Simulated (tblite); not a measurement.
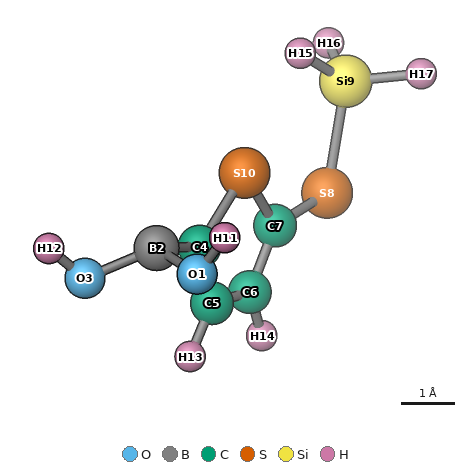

**Figure 1.** The structure as given in the input (ball-and-stick view, seen at a tilt; atoms are numbered from 1 in the order of the input).

# Run report: C$_{4}$H$_{7}$BO$_{2}$S$_{2}$Si, geometry relaxation (part 1 of 4)

C$_{4}$H$_{7}$BO$_{2}$S$_{2}$Si, computed with GFN2-xTB geometry optimisation, gas phase (tblite 0.8.0).

It belongs to a series of runs on one base structure; here: H on C replaced by SSiH3.

## Input
```
{"job": {"kind": "relax", "xc": "GFN2-xTB", "basis": "xTB"}, "charge": 0, "multiplicity": 1}
O     -3.376400     1.450700     0.222400
B     -2.719000     0.411100    -0.590200
O     -3.623700    -0.677400    -0.994300
C     -1.327700    -0.036800    -0.040000
C     -1.102100    -0.944400     0.976000
C      0.161600    -1.215200     1.312900
C      1.174200    -0.577800     0.649700
S      2.943900    -0.690000     0.848600
Si     3.888200     0.627900    -0.582900
S      0.339100     0.485100    -0.550700
H     -3.096900     2.348500    -0.005600
H     -4.011800    -0.547400    -1.880600
H     -1.973700    -1.430500     1.486500
H      0.416000    -1.943400     2.125500
H      2.910400     1.113200    -1.582400
H      4.926800    -0.101400    -1.295200
H      4.463900     1.739700     0.189200
```

The first line tells a small driver script what to run in tblite; the rest is the geometry in Å.

Launched with:
```bash
OMP_NUM_THREADS=1 python <driver script> task.json out
```

## The program's output
```
step      E/eV     max force
  0    -809.28877    4.839
  1    -809.94307    2.294
  2    -810.20924    1.418
  3    -810.37269    1.228
  4    -810.49306    1.114
  5    -810.63350    1.699
  6    -810.72368    1.767
  7    -810.93731    1.482
  8    -810.98247    1.755
  9    -811.06810    0.630
 10    -811.11657    0.830
 11    -811.15016    0.743
 12    -811.18436    0.475
 13    -811.19599    0.264
 14    -811.20461    0.203
 15    -811.20996    0.259
 16    -811.21541    0.175
 17    -811.22031    0.182
 18    -811.22337    0.154
 19    -811.22548    0.122
 20    -811.22695    0.119
 21    -811.22833    0.107
 22    -811.22976    0.121
 23    -811.23115    0.105
 24    -811.23236    0.097
 25    -811.23373    0.111
 26    -811.23585    0.155
 27    -811.23918    0.200
 28    -811.24335    0.206
 29    -811.24755    0.206
 30    -811.25101    0.148
 31    -811.25379    0.155
 32    -811.25730    0.195
 33    -811.26150    0.205
 34    -811.26607    0.155
 35    -811.27044    0.142
 36    -811.27423    0.153
 37    -811.27744    0.142
 38    -811.28019    0.143
 39    -811.28201    0.133
 40    -811.28320    0.102
 41    -811.28421    0.094
 42    -811.28584    0.089
 43    -811.28725    0.114
 44    -811.28970    0.131
 45    -811.29148    0.095
 46    -811.29297    0.080
 47    -811.29440    0.094
 48    -811.29665    0.164
 49    -811.29980    0.210
 50    -811.30323    0.191
 51    -811.30600    0.117
 52    -811.30827    0.131
 53    -811.31019    0.144
 54    -811.31271    0.167
 55    -811.31603    0.142
 56    -811.31903    0.148
 57    -811.32550    0.214
 58    -811.33584    0.327
 59    -811.35250    0.459
 60    -811.37221    0.519
 61    -811.33979    1.369
 62    -811.38952    0.834
 63    -811.38152    0.710
 64    -811.40706    0.265
 65    -811.41216    0.279
 66    -811.41900    0.258
 67    -811.43223    0.179
 68    -811.43667    0.179
 69    -811.44330    0.223
 70    -811.44851    0.219
 71    -811.45258    0.204
 72    -811.45553    0.165
 73    -811.45746    0.127
 74    -811.45914    0.105
 75    -811.46025    0.084
 76    -811.46135    0.092
 77    -811.46270    0.072
 78    -811.46435    0.109
 79    -811.46577    0.093
 80    -811.46718    0.086
 81    -811.46832    0.088
 82    -811.46937    0.079
 83    -811.47030    0.085
 84    -811.47113    0.082
 85    -811.47175    0.070
 86    -811.47236    0.080
 87    -811.47310    0.086
 88    -811.47409    0.097
 89    -811.47511    0.086
 90    -811.47603    0.074
 91    -811.47667    0.056
 92    -811.47721    0.079
 93    -811.47775    0.090
 94    -811.47848    0.073
 95    -811.47919    0.072
 96    -811.47987    0.069
 97    -811.48030    0.054
 98    -811.48058    0.039
 99    -811.48084    0.039
100    -811.48112    0.036
101    -811.48135    0.048
102    -811.48165    0.049
103    -811.48198    0.053
104    -811.48235    0.044
105    -811.48268    0.047
106    -811.48296    0.044
107    -811.48320    0.036
108    -811.48345    0.037
109    -811.48366    0.030
110    -811.48381    0.028
111    -811.48391    0.027
112    -811.48400    0.025
113    -811.48410    0.023
114    -811.48418    0.019
115    -811.48424    0.017
116    -811.48428    0.017
117    -811.48431    0.015
118    -811.48435    0.013
119    -811.48441    0.017
120    -811.48448    0.022
121    -811.48456    0.020
122    -811.48462    0.021
123    -811.48467    0.024
124    -811.48474    0.026
125    -811.48485    0.030
126    -811.48506    0.038
127    -811.48533    0.043
128    -811.48553    0.021
129    -811.48562    0.018
130    -811.48566    0.016
131    -811.48570    0.017
132    -811.48577    0.023
133    -811.48587    0.018
134    -811.48595    0.016
135    -811.48601    0.016
136    -811.48605    0.016
137    -811.48608    0.014
138    -811.48612    0.013
139    -811.48617    0.016
140    -811.48622    0.016
141    -811.48629    0.017
142    -811.48636    0.018
143    -811.48647    0.025
144    -811.48660    0.030
145    -811.48673    0.026
146    -811.48684    0.019
147    -811.48690    0.017
148    -811.48695    0.016
149    -811.48699    0.015
150    -811.48704    0.023
151    -811.48709    0.026
152    -811.48714    0.023
153    -811.48720    0.015
154    -811.48724    0.010
155    -811.48726    0.011
156    -811.48728    0.011
157    -811.48730    0.011
158    -811.48733    0.014
159    -811.48738    0.017
160    -811.48744    0.019
161    -811.48752    0.024
162    -811.48759    0.027
163    -811.48767    0.021
164    -811.48774    0.021
165    -811.48781    0.024
166    -811.48790    0.026
167    -811.48803    0.034
168    -811.48821    0.036
169    -811.48840    0.049
170    -811.48856    0.050
171    -811.48876    0.033
172    -811.48895    0.040
173    -811.48908    0.046
174    -811.48933    0.041
175    -811.48967    0.071
176    -811.48992    0.048
177    -811.49017    0.038
178    -811.49048    0.035
179    -811.49056    0.035
180    -811.49063    0.019
181    -811.49070    0.019
182    -811.49074    0.031
183    -811.49076    0.013
184    -811.49078    0.015
185    -811.49081    0.011
186    -811.49083    0.011
187    -811.49086    0.012
188    -811.49087    0.010
```

## Trajectory as extended XYZ (Å, eV, eV/Å), 47 of the 189 frames kept, from step=0 to step=188
```
17
Properties=species:S:1:pos:R:3:forces:R:3 step=0 energy=-809.28877
O    -3.3764    1.4507    0.2224    0.9410  -0.6810  -2.6760
B    -2.7190    0.4111   -0.5902   -2.7730  -0.9900   2.6020
O    -3.6237   -0.6774   -0.9943    1.6320   2.1360  -0.8400
C    -1.3277   -0.0368   -0.0400    2.2490  -0.1180  -0.2460
C    -1.1021   -0.9444    0.9760   -4.3600   0.3690  -0.7470
C     0.1616   -1.2152    1.3129    3.9280  -1.7690   2.2030
C     1.1742   -0.5778    0.6497   -0.7430   0.9780  -1.1120
S     2.9439   -0.6900    0.8486   -0.9930  -0.1030  -0.0410
Si    3.8882    0.6279   -0.5829   -0.2420   0.5990  -0.4410
S     0.3391    0.4851   -0.5507   -0.5080  -0.5220   0.6020
H    -3.0969    2.3485   -0.0056    0.0270  -0.4810   0.5030
H    -4.0118   -0.5474   -1.8806    0.0940  -0.0760   1.0460
H    -1.9737   -1.4305    1.4865    0.9340   0.5390  -0.5920
H     0.4160   -1.9434    2.1255   -0.2520   0.7250  -0.7950
H     2.9104    1.1132   -1.5824    0.2040  -0.1970   0.4270
H     4.9268   -0.1014   -1.2952    0.0000  -0.1880   0.1640
H     4.4639    1.7397    0.1892   -0.1390  -0.2230  -0.0580
17
Properties=species:S:1:pos:R:3:forces:R:3 step=4 energy=-810.49306
O    -3.3821    1.4370    0.0475   -0.7850   0.5010  -0.4690
B    -2.7785    0.3422   -0.4239    0.7390   0.1650  -0.2620
O    -3.5071   -0.5923   -1.0410    0.5040  -0.9500  -0.2890
C    -1.2699   -0.0522   -0.0483   -0.1580  -0.1740   0.5230
C    -1.1132   -0.9519    0.9703   -0.6850  -0.0870   0.0150
C     0.2006   -1.2324    1.3399    0.5900  -0.3980   0.4060
C     1.1253   -0.5442    0.6118    0.0660   0.0530  -0.0430
S     2.8758   -0.6781    0.8218   -0.1370   0.1160  -0.2110
Si    3.8770    0.6459   -0.5961   -0.0400  -0.1360   0.0780
S     0.3149    0.4770   -0.5418   -0.1780   0.2310  -0.2660
H    -3.0691    2.3310    0.0389    0.4700   0.0600   0.3790
H    -4.0343   -0.5350   -1.8269   -0.4260   0.3940   0.2870
H    -1.9614   -1.4124    1.4624    0.1580   0.0820  -0.1460
H     0.4317   -1.9402    2.1242    0.1730   0.1740  -0.1630
H     2.9085    1.1060   -1.5629   -0.1900   0.0620  -0.0670
H     4.9209   -0.1157   -1.2756   -0.0700  -0.1070   0.1600
H     4.4539    1.7275    0.1887   -0.0320   0.0140   0.0680
17
Properties=species:S:1:pos:R:3:forces:R:3 step=8 energy=-810.98247
O    -3.4424    1.5044   -0.1508   -0.5120  -1.3330  -1.0200
B    -2.7687    0.3645   -0.4612    0.5100  -0.6470  -0.0820
O    -3.3462   -0.6767   -1.1380    0.6720   0.8210   0.3700
C    -1.2925   -0.0457    0.0348   -0.3270   0.2810  -0.0450
C    -1.1168   -0.9871    1.0012    0.5670   0.2770   0.0090
C     0.2397   -1.2509    1.3475   -0.8380   0.2070  -0.3100
C     1.1047   -0.5241    0.5900    0.0000   0.0680  -0.1420
S     2.8427   -0.6604    0.7773    0.0560  -0.1430   0.0940
Si    3.8576    0.6441   -0.5990   -0.0310   0.2490  -0.1750
S     0.2584    0.5002   -0.5628   -0.0920  -0.1990   0.4390
H    -2.9944    2.2698    0.1319    0.7030   0.8110   0.5570
H    -4.0908   -0.4511   -1.6739   -0.7610   0.0740  -0.0690
H    -1.9738   -1.4244    1.4592   -0.1070  -0.3020   0.2950
H     0.4986   -1.9373    2.1271    0.2620  -0.0380  -0.0090
H     2.8739    1.1141   -1.5634    0.0340  -0.0050   0.0510
H     4.9034   -0.1490   -1.2321   -0.0560  -0.0660   0.0720
H     4.4395    1.7216    0.2012   -0.0800  -0.0540  -0.0370
17
Properties=species:S:1:pos:R:3:forces:R:3 step=12 energy=-811.18436
O    -3.4129    1.4976   -0.2957    0.1370   0.4000   0.0520
B    -2.7202    0.3561   -0.5041    0.1270  -0.0740  -0.0230
O    -3.2848   -0.6354   -1.2039   -0.3550  -0.0830  -0.3050
C    -1.3153   -0.0146    0.0812    0.2530  -0.1720   0.0250
C    -1.1269   -0.9761    1.0285   -0.1460  -0.0460   0.1580
C     0.2174   -1.2486    1.3346    0.2190  -0.0340   0.1660
C     1.0927   -0.5222    0.5785   -0.0310  -0.0510   0.0560
S     2.8375   -0.6692    0.7661   -0.1290   0.0230  -0.0810
Si    3.8461    0.6622   -0.6151   -0.0720  -0.1230   0.0860
S     0.2255    0.5050   -0.5278    0.1960   0.2600  -0.0070
H    -2.9669    2.2006    0.1823   -0.1230  -0.1530  -0.0690
H    -4.1477   -0.4241   -1.5682   -0.0170  -0.0610   0.0480
H    -1.9696   -1.4624    1.4918    0.1310  -0.0070   0.0960
H     0.5525   -1.9251    2.1050   -0.0820   0.0130  -0.1410
H     2.8559    1.1220   -1.5654   -0.0440   0.0450  -0.0630
H     4.8861   -0.1714   -1.2032   -0.0360  -0.0040   0.0000
H     4.4236    1.7177    0.2046   -0.0280   0.0660   0.0030
17
Properties=species:S:1:pos:R:3:forces:R:3 step=16 energy=-811.21541
O    -3.3797    1.5126   -0.3415    0.0580  -0.1270  -0.0550
B    -2.7034    0.3478   -0.5319   -0.0460   0.0200  -0.0410
O    -3.2974   -0.6265   -1.2463    0.0550  -0.0030   0.0740
C    -1.3025   -0.0257    0.0879   -0.1210  -0.0390  -0.1200
C    -1.1260   -0.9744    1.0522    0.1110   0.0100  -0.0930
C     0.2239   -1.2436    1.3455   -0.0160   0.0240   0.0250
C     1.0896   -0.5210    0.5802    0.0410   0.0710   0.0700
S     2.8246   -0.6744    0.7564    0.0890  -0.0660   0.0300
Si    3.8313    0.6576   -0.6117   -0.0130   0.0500  -0.0320
S     0.2390    0.5356   -0.5059   -0.1170  -0.0230   0.1080
H    -2.9653    2.1800    0.1973    0.0780   0.0990   0.0430
H    -4.1828   -0.4198   -1.5415   -0.1110   0.0560  -0.0920
H    -1.9543   -1.4774    1.5216    0.0700   0.0570   0.0270
H     0.5622   -1.9334    2.0911    0.0220  -0.1250   0.0750
H     2.8485    1.1294   -1.5724    0.0280  -0.0050   0.0130
H     4.8741   -0.1779   -1.1950   -0.0550   0.0150   0.0070
H     4.4112    1.7232    0.2029   -0.0740  -0.0160  -0.0390
17
Properties=species:S:1:pos:R:3:forces:R:3 step=20 energy=-811.22695
O    -3.3607    1.5140   -0.3464   -0.0030   0.0700   0.0010
B    -2.7044    0.3427   -0.5447   -0.0190  -0.0210   0.0290
O    -3.3171   -0.6262   -1.2503   -0.0620   0.0230  -0.0130
C    -1.3057   -0.0438    0.0707    0.0230  -0.0080   0.0440
C    -1.1153   -0.9765    1.0469   -0.0190  -0.0710   0.0250
C     0.2312   -1.2407    1.3577    0.0160  -0.0130  -0.0170
C     1.0973   -0.5106    0.5989    0.0140   0.0310   0.0610
S     2.8342   -0.6854    0.7576    0.0050   0.0090  -0.0070
Si    3.8236    0.6585   -0.6121   -0.0150  -0.0020  -0.0060
S     0.2360    0.5462   -0.4852    0.0600  -0.0270  -0.0070
H    -2.9569    2.1881    0.1988    0.0610  -0.0770  -0.0670
H    -4.2013   -0.4142   -1.5571    0.0570   0.0460  -0.0010
H    -1.9354   -1.4704    1.5350   -0.0350  -0.0270   0.0050
H     0.5595   -1.9528    2.0935   -0.0090   0.0340  -0.0210
H     2.8496    1.1319   -1.5757   -0.0410   0.0030  -0.0240
H     4.8629   -0.1757   -1.1955    0.0020  -0.0130  -0.0150
H     4.3953    1.7270    0.1967   -0.0340   0.0410   0.0130
17
Properties=species:S:1:pos:R:3:forces:R:3 step=25 energy=-811.23373
O    -3.3448    1.5222   -0.3660    0.0450  -0.0360   0.0190
B    -2.7069    0.3360   -0.5442    0.0830  -0.0130  -0.0190
O    -3.3319   -0.6205   -1.2544    0.0130  -0.0380   0.0250
C    -1.3057   -0.0568    0.0762    0.0000  -0.0090   0.0080
C    -1.1126   -0.9944    1.0486   -0.0300   0.0470   0.0180
C     0.2363   -1.2445    1.3633   -0.0190  -0.0230   0.0540
C     1.1042   -0.4950    0.6261   -0.0470  -0.0910  -0.0420
S     2.8407   -0.6886    0.7567   -0.0100   0.0330   0.0130
Si    3.8129    0.6637   -0.6181   -0.0070   0.0100  -0.0060
S     0.2418    0.5443   -0.4708   -0.0910   0.0150   0.0030
H    -2.9180    2.1736    0.1848    0.0620   0.0750  -0.0030
H    -4.2069   -0.3844   -1.5656   -0.0040   0.0430  -0.0260
H    -1.9348   -1.4813    1.5450    0.0450  -0.0350  -0.0550
H     0.5634   -1.9594    2.0949    0.0190   0.0010   0.0270
H     2.8356    1.1328   -1.5841   -0.0070  -0.0210   0.0060
H     4.8520   -0.1774   -1.1977   -0.0210   0.0390   0.0060
H     4.3677    1.7417    0.1942   -0.0310   0.0040  -0.0260
17
Properties=species:S:1:pos:R:3:forces:R:3 step=29 energy=-811.24755
O    -3.2762    1.5271   -0.3830    0.0920   0.1800   0.0400
B    -2.6907    0.3129   -0.5449   -0.0120   0.0220   0.0060
O    -3.3680   -0.6178   -1.2435   -0.0550   0.0640  -0.0900
C    -1.3039   -0.0885    0.0896   -0.0580  -0.1060   0.0410
C    -1.1124   -1.0199    1.0686    0.0090  -0.0790  -0.0070
C     0.2375   -1.2589    1.3945    0.0300  -0.0060  -0.0140
C     1.0970   -0.5009    0.6538    0.0210  -0.0700  -0.0170
S     2.8363   -0.6728    0.7636    0.0170   0.0020   0.0480
Si    3.7815    0.6805   -0.6320   -0.0600  -0.0230   0.0350
S     0.2364    0.5413   -0.4409   -0.1030  -0.0690   0.0540
H    -2.7993    2.1748    0.1357   -0.0350  -0.0170  -0.0580
H    -4.2012   -0.2969   -1.6040    0.1340  -0.0920   0.1080
H    -1.9324   -1.5367    1.5411    0.0700   0.0450  -0.0540
H     0.5772   -1.9768    2.1223   -0.0470   0.0910  -0.0510
H     2.7971    1.1217   -1.6018   -0.0300  -0.0160  -0.0280
H     4.8237   -0.1596   -1.2059    0.0040   0.0620   0.0200
H     4.2904    1.7826    0.1757    0.0210   0.0090  -0.0330
17
Properties=species:S:1:pos:R:3:forces:R:3 step=33 energy=-811.26150
O    -3.1832    1.5596   -0.4234    0.0330  -0.0790  -0.0710
B    -2.6768    0.3004   -0.5451   -0.0290   0.1080   0.0240
O    -3.3877   -0.5987   -1.2518    0.0850   0.0710   0.0810
C    -1.3200   -0.1418    0.1151    0.0340   0.0460  -0.0580
C    -1.1078   -1.0686    1.0890   -0.0190  -0.0450  -0.0590
C     0.2437   -1.2772    1.4196   -0.0330  -0.0570  -0.0620
C     1.0929   -0.5169    0.6738   -0.0070   0.0660  -0.0050
S     2.8329   -0.6557    0.7827    0.0120   0.0000   0.0420
Si    3.7299    0.6972   -0.6412   -0.0180   0.0300  -0.0070
S     0.2066    0.5249   -0.3989    0.0780   0.0280  -0.1070
H    -2.6647    2.1788    0.0837    0.0330   0.1000   0.0350
H    -4.1879   -0.2167   -1.6129   -0.1050  -0.0690  -0.0500
H    -1.9231   -1.5991    1.5357   -0.0830  -0.1220   0.1420
H     0.5912   -1.9809    2.1477    0.0260  -0.0900   0.0990
H     2.7444    1.1044   -1.6271   -0.0260  -0.0440   0.0110
H     4.7920   -0.1255   -1.2042    0.0060   0.0630   0.0260
H     4.2104    1.8278    0.1463    0.0150  -0.0070  -0.0420
```

Cost: the GFN2-xTB geometry optimisation behind this (17 atoms in its input) took 9 s (wall time) on one thread of Intel Xeon at 2.5 GHz, with a peak memory of 0.18 GiB. The host was shared, so the time is rough.
